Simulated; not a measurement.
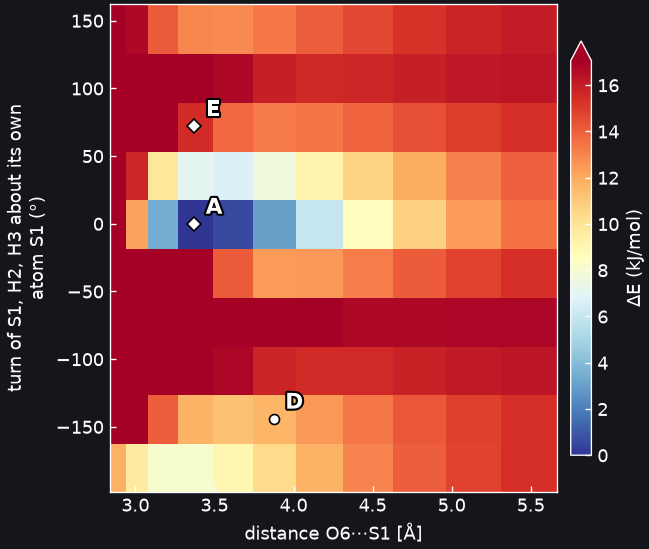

The pair H₂S···CH₂O₂. The turn is about an axis along (0.78, −0.62, 0.05) in the frame of the relaxed pair, normal to the line between the partners. First axis: distance O6···S1. Second axis: turn of S1, H2, H3 about its own atom S1. Grid: 11 × 10 points. Points are written as (first, second). All energies are given in kJ/mol relative to the lowest grid point. Energies and slopes of some neighbouring points disagree (a jump in structure or state, or too coarse a mesh). Method: RKS PBE0-D4/def2-SVPD.

Drawn: one coloured cell a grid point, one colour for all values above the top of the scale, lettered points.

### Rank the lettered points by energy, lowest first.

A (0.0 kJ/mol), D (11.7 kJ/mol), E (15.5 kJ/mol).

Timing: the run behind this (8 atoms in its input) needed 12 min of wall time on one thread of Arm Neoverse V1. The host was shared with other jobs. The program was a development build.
